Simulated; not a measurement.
# What Te does to the states of an Au surface

Te on a (111) slab of Au, 4 metal layers, one Te atom per 2 × 2 cell, in a hollow between three metal atoms. Computed with PBE (a plane-wave cutoff of 420 eV and 6 × 6 × 1 k-points). Curves are smoothed (Gaussian, σ = 0.15 eV).

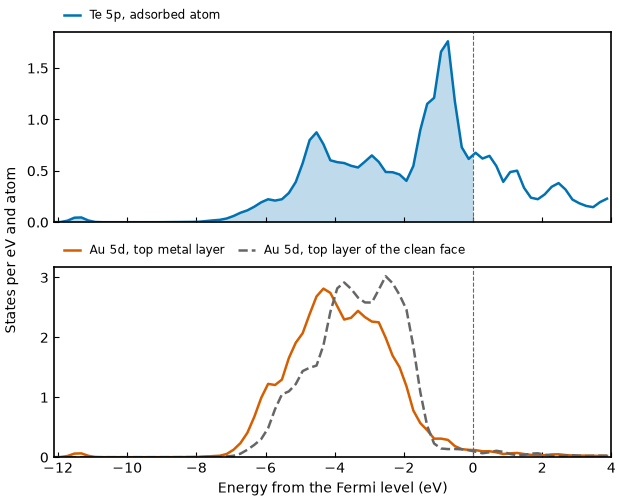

The filled Te 5p states hold 4.3 electrons and peak at −4.5 eV and −0.7 eV. Counted from −10.1 eV up, the filled Au 5d states of the top metal layer are centred at −3.8 eV, against −3.4 eV without Te. The work function is 4.57 eV, against 5.26 eV for the clean face.

Spin–orbit coupling is left out; it splits the Au 5d level in two, over 1 eV apart.

Run times and hardware (PBE, cutoff 420 eV), all on 1 × NVIDIA GB200 with 8 threads of Arm Neoverse V2, shared host:

| run | formula | atoms | k-mesh | wall time |
| --- | --- | --- | --- | --- |
| relaxation of atoms and DOS | Au | 4 | 18×18×1 | 3.2 s |
| SCF, states at listed k-points and DOS | TeAu16 | 17 | 6×6×1 | 7.1 s |
